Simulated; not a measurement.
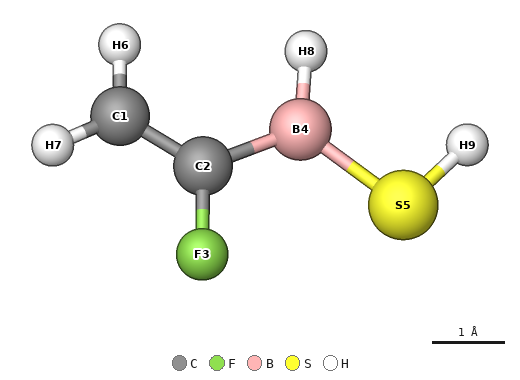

This is the input geometry for a relaxation of C₂H₄BFS. Style: ball-and-stick. Shown at a tilt.

The start comes from PBE-D4/def2-SVP.

Computed with an electronic-structure code, RKS PBE0-D4/def2-TZVP.

Input
```yaml
crystal:
  periodic: [false, false, false]
  atoms:
    - {symbol: C, position_ang: [0.648443, 0.285791, 1.594499]}
    - {symbol: C, position_ang: [-0.040779, -0.353021, 0.621482]}
    - {symbol: F, position_ang: [-0.695908, -1.501964, 0.934861]}
    - {symbol: B, position_ang: [-0.138345, 0.137198, -0.848983]}
    - {symbol: S, position_ang: [-1.091492, -0.836967, -2.008813]}
    - {symbol: H, position_ang: [1.182935, 1.215534, 1.356343]}
    - {symbol: H, position_ang: [0.688557, -0.103178, 2.624300]}
    - {symbol: H, position_ang: [0.421395, 1.155280, -1.192715]}
    - {symbol: H, position_ang: [-0.886205, -0.044974, -3.098075]}
basis:
  gaussian: {orbitals: def2-TZVP}
hamiltonian: {xc: pbe0, dispersion: d4}
relax: {f_tol: 0.005, max_steps: 150}
```

Run as
```bash
dft run in.yaml --threads 2 --pin off --events-out ev --progress --plain --max-ram 4352MiB
```

**Predict the outcome.**

The energy falls by 4.06 kJ/mol in 6 geometry steps. Largest force component: 0.59 eV/Å at the start, 0.0017 eV/Å at the end. The atom that moves furthest after the best rigid fit is H6 (0.036 Å). By element the largest moves are H 0.036 Å, S 0.021 Å, C 0.020 Å, F 0.016 Å, B 0.009 Å. Near-neighbour distances that change, for instance: C1–C2 1.353 → 1.331 Å, B4–H8 1.212 → 1.190 Å, S5–H9 1.362 → 1.343 Å, C1–H6 1.099 → 1.081 Å.

The structure at the end:

```xyz
9

C     0.6399    0.2815    1.5764
C    -0.0372   -0.3491    0.6204
F    -0.6855   -1.4916    0.9405
B    -0.1357    0.1354   -0.8410
S    -1.0807   -0.8219   -1.9990
H     1.1628    1.1962    1.3338
H     0.6837   -0.0937    2.5925
H     0.4186    1.1363   -1.1697
H    -0.8772   -0.0395   -3.0710
```

The PBE0-D4/def2-TZVP relaxation behind this (9 atoms in its input) needed 39 s of wall time on 2 threads of Arm Neoverse V1. The host was shared with other jobs. The program was a development build.
